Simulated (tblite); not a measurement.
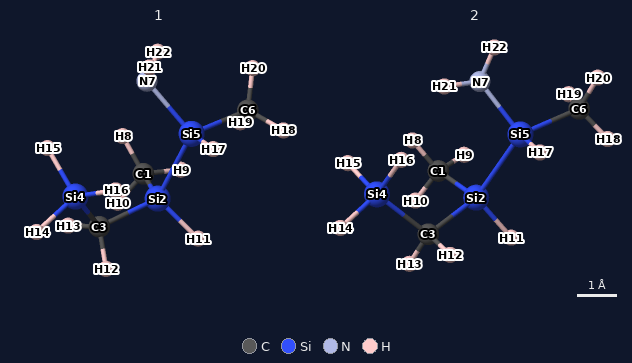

Two geometries of C$_{3}$H$_{15}$NSi$_{3}$, drawn at one scale. One is the start of a relaxation, the other its converged end. The picture is a ball-and-stick view, seen from a free direction.

Computed with GFN2-xTB geometry optimisation, gas phase (tblite). 

Q: Which geometry has the lower energy?

A: Structure 2 is the relaxed one. The atom that moves furthest after the best rigid fit is H13 (1.29 Å). Largest moves by element: H 1.29 Å, C 0.57 Å, Si 0.53 Å, N 0.46 Å. Among the contacts that change: Si2–Si5 2.204 → 2.316 Å, Si2–C3 1.816 → 1.916 Å, Si5–N7 1.801 → 1.730 Å, N7–H21 1.047 → 1.007 Å. Among the angles between lasting bonds that change: Si5–N7–H22 107.7° → 119.3°, Si5–N7–H21 109.2° → 119.0°, Si2–Si5–C6 106.5° → 113.3°. Among other motions, groups turn about Si5–N7 by about 70°, Si2–C3 by about 55°, Si5–C6 by about 35°. Over 205 geometry steps the energy falls by 83.9 kJ/mol. Cost: 3.7 s on 1 thread of Arm Neoverse N1 (shared host).
